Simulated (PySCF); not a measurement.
## C5H4N2: excited-state calculation

The run: excited-state calculation of C5H4N2, SMILES C=CC(C#N)C#N. Method and program: TDDFT CAM-B3LYP/def2-SVPD, vertical, gas phase, core orbitals frozen in the response (PySCF 2.14.0).

The geometry comes from this level: GFN2-xTB.

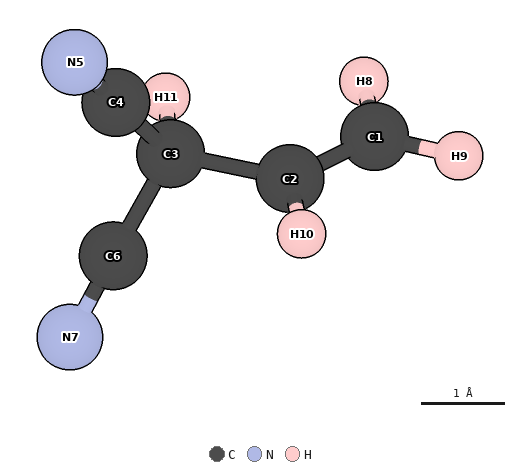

*The structure as given in the input (ball-and-stick view, seen at a tilt; atoms are numbered from 1 in the order of the input).*

Input file:
```
{"job": {"kind": "uv", "xc": "CAM-B3LYP", "basis": "def2-SVPD", "nstates": 8, "ntriplets": 3}, "charge": 0, "multiplicity": 1}
C      1.851536     0.134551     0.009227
C      0.658879     0.266872     0.553875
C     -0.612521    -0.204627    -0.118924
C     -1.510492     0.919247    -0.314656
N     -2.198941     1.817760    -0.458635
C     -1.273231    -1.191642     0.715999
N     -1.773262    -1.966179     1.388397
H      1.997915    -0.320711    -0.957166
H      2.737395     0.479819     0.512867
H      0.520786     0.724580     1.523377
H     -0.392639    -0.656998    -1.095395
```

The first line tells a small driver script what to run in PySCF; the rest is the geometry in Å.

Machine: 1 CPU thread, shared host.

Log:
```
coarse grid: 10040 points
cycle   1  E = -301.8017598655  dE =  1.177e+00  |g| = 7.270e-01  |ddm| = 5.526e+00
cycle   2  E = -301.4713631925  dE =  3.304e-01  |g| = 1.472e+00  |ddm| = 2.604e+00
cycle   3  E = -301.9372841222  dE = -4.659e-01  |g| = 5.831e-02  |ddm| = 1.808e+00
cycle   4  E = -301.9379575621  dE = -6.734e-04  |g| = 3.458e-02  |ddm| = 2.042e-01
cycle   5  E = -301.9382441995  dE = -2.866e-04  |g| = 3.735e-03  |ddm| = 7.735e-02
cycle   6  E = -301.9382489164  dE = -4.717e-06  |g| = 1.162e-03  |ddm| = 1.464e-02
final grid: 99512 points
cycle   7  E = -301.9941481393  dE = -2.392e-05  |g| = 2.654e-03  |ddm| = 6.977e-02
cycle   8  E = -301.9941471749  dE =  9.644e-07  |g| = 3.582e-03  |ddm| = 1.173e-02
cycle   9  E = -301.9941499372  dE = -2.762e-06  |g| = 8.982e-04  |ddm| = 4.869e-03
cycle  10  E = -301.9941501060  dE = -1.688e-07  |g| = 1.930e-04  |ddm| = 1.290e-03
cycle  11  E = -301.9941501136  dE = -7.578e-09  |g| = 5.230e-05  |ddm| = 4.741e-04
cycle  12  E = -301.9941501143  dE = -6.580e-10  |g| = 1.450e-05  |ddm| = 9.388e-05
```

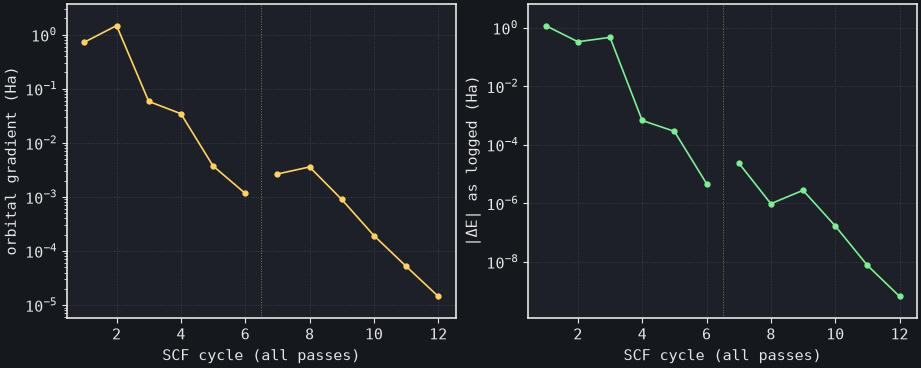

*Convergence of the self-consistent field: orbital gradient and size of the energy change against the SCF cycle. The dotted line marks the change from a coarse to the final integration grid.*

The first 6 cycles use a coarse grid, the final grid takes over at cycle 7, and the field converges after 12 cycles in all.

```
converged SCF energy = -301.9941501143

Static polarisability (au): isotropic 63.976, principal 49.278 65.928 76.724

Singlet excitations
state   eV       nm        f      main configurations
  1   7.6091    162.9   0.44348   H->L 0.90
  2   7.7180    160.6   0.00066   H-1->L+2 0.48, H-2->L 0.10
  3   7.7314    160.4   0.00504   H->L+1 0.38, H-2->L+1 0.09
  4   7.7854    159.3   0.01451   H->L+2 0.25, H-1->L 0.20, H-4->L+2 0.16
  5   7.9371    156.2   0.01186   H-1->L 0.32, H->L+1 0.23, H->L+2 0.17
  6   7.9779    155.4   0.00035   H-3->L 0.20, H->L+1 0.15, H->L+2 0.15
  7   8.1007    153.1   0.01553   H-2->L 0.27, H-1->L+2 0.18
  8   8.2038    151.1   0.01762   H-3->L+2 0.21, H-2->L+6 0.12, H-1->L+3 0.12

Triplet excitations (Tamm-Dancoff, eV): 4.5103 6.4107 6.4545
```

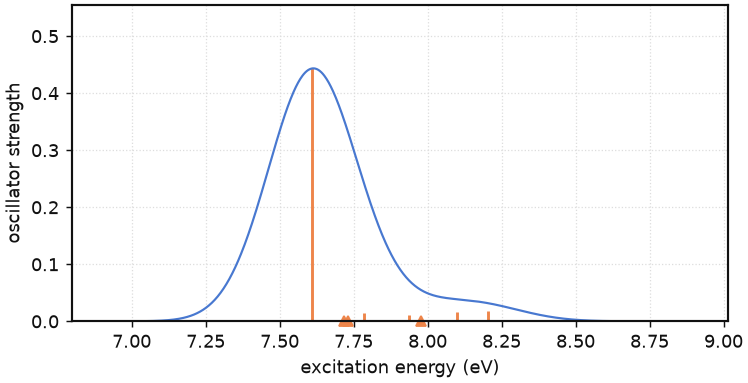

*Computed excitations as sticks (degenerate states added up, dark ones marked on the axis), with a Gaussian envelope of 0.35 eV full width at half maximum, scaled to the tallest.*

Of the 8 states the lowest lies at 7.61 eV (f = 0.443); the strongest line is at 7.61 eV, or 163 nm (f = 0.443).

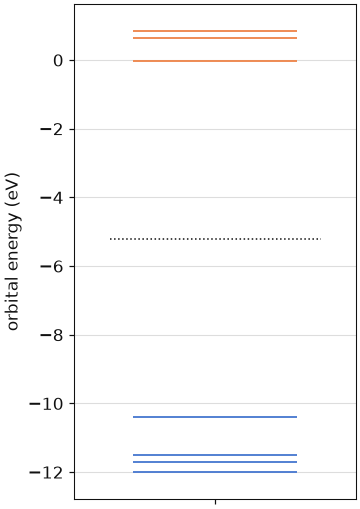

*Orbital energies near the frontier; the dotted line parts filled from empty levels, and levels within 0.02 eV of each other stand side by side.*

Highest filled −10.40 eV, lowest empty −0.02 eV, 10.38 eV apart.

Summary:

| quantity | value |
| --- | --- |
| outcome | converged |
| total energy | −301.994150 hartree |
| HOMO | −10.40 eV |
| LUMO | −0.02 eV |
| dipole moment | 4.62 D |
| mean polarisability | 63.98 a.u. |
| lowest singlet excitation | 7.61 eV |
| wall time | 22 s |
| peak memory | 0.75 GiB |
